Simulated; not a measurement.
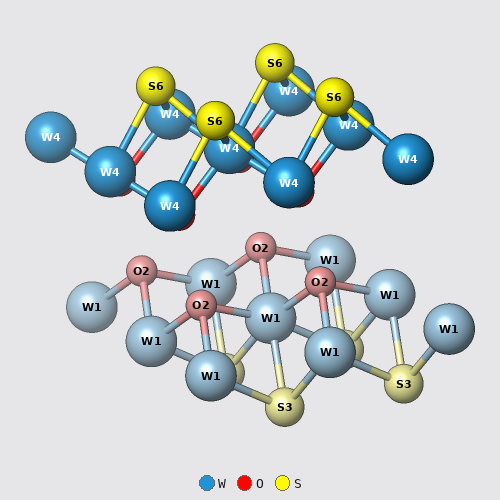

The system is a bilayer of two WSO sheets of the 1T type, the upper one turned upside down (mirrored in its plane) (6 atoms in the cell); the picture shows the structure at the first grid point; the lower layer is drawn fainter. The upper layer of a bilayer is slid over the lower one; relaxed at each slide: nothing; the origin of the map has O5 above O2; the distance between the facing planes is held at 2.55 Å. Places are given modulo a cell vector. The map is drawn in real space over the plane of the slide. The grid has 6 × 6 points; 7 points were computed and 29 follow by symmetry. Energies are in meV/Å², from the lowest grid point. At a held distance the lowest stacking need not be the one that binds best once the distance relaxes. The runs have no spin polarisation; a magnetic state may lie lower. These are results of DFT PBE+D3(BJ), scalar-relativistic, plane waves, PAW, not measurements. Settings: cutoff 420 eV, k-mesh 12×12×1, gaussian smearing 0.1 eV, no spin polarisation.

Its coordinates:

```xyz
6
Lattice="3.0302 0.0000 0.0000 -1.5151 2.6242 0.0000 0.0000 0.0000 23.0463" Properties=species:S:1:pos:R:3 pbc="T T T"
W     0.0000    0.0000    6.1489
O     0.0000    1.7495    7.2732
S     1.5151    0.8747    4.5000
W     0.0000    0.0000   10.9474
O     0.0000    1.7495    9.8232
S     1.5151    0.8747   12.5963
```

Range: slide of the upper layer along the first cell vector from 0.000 to 0.833; slide of the upper layer along the second cell vector from 0.000 to 0.833.

What will the energy surface look like?

Answer. The lowest grid point is at (2/6, 4/6) of the cell vectors; the map holds 2 wells of about this depth. The highest grid point, (0/6, 0/6) of the cell vectors, lies 10.9 meV/Å² above the lowest. On the interpolated surface the easiest way out of the lowest well to a well of about the same depth near (4/6, 2/6) of the cell vectors passes a barrier of about 1.1 meV/Å². Facing atoms of the upper layer at the lowest point: O above S of a deeper plane, the W behind them above O; at the highest: O above O, the W behind them above W.

| second ↓, first → | 0/6 | 1/6 | 2/6 | 3/6 | 4/6 | 5/6 |
| --- | --- | --- | --- | --- | --- | --- |
| 5/6 | 8.4 | 4.7 | 1.2 | 1.2 | 4.7 | 8.4 |
| 4/6 | 3.5 | 1.2 | 0.0 | 1.2 | 3.5 | 4.7 |
| 3/6 | 1.1 | 1.2 | 1.2 | 1.1 | 1.2 | 1.2 |
| 2/6 | 3.5 | 4.7 | 3.5 | 1.2 | 0.0 | 1.2 |
| 1/6 | 8.4 | 8.4 | 4.7 | 1.2 | 1.2 | 4.7 |
| 0/6 | 10.9 | 8.4 | 3.5 | 1.1 | 3.5 | 8.4 |

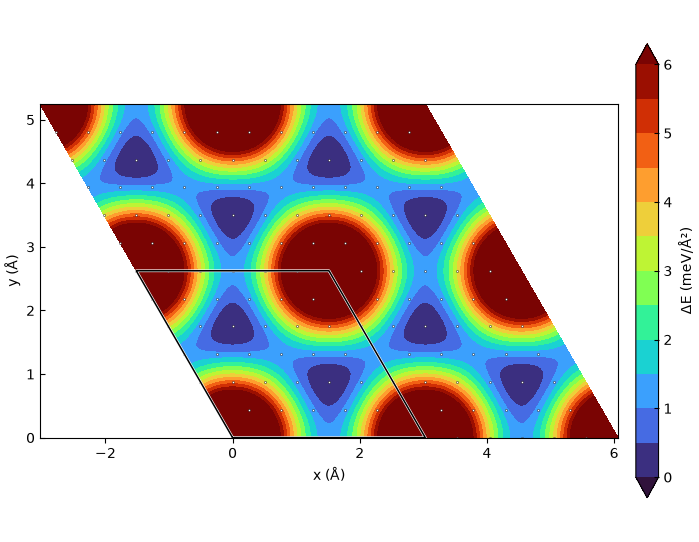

In the figure: filled contours, dots at the grid points, the outline of one cell of the 2 × 2 shown, one colour for all values above the top of the scale. Between grid points the surface is interpolated.

Each point was launched as `dft run input.yaml --threads 1 --pin off --max-ram 3072MiB --backend cpu --events-out ev --progress --plain --runs-dir out`. The whole map (7 points run) took 2.3 min on 1 thread of Arm Neoverse V2, with other jobs on the host.
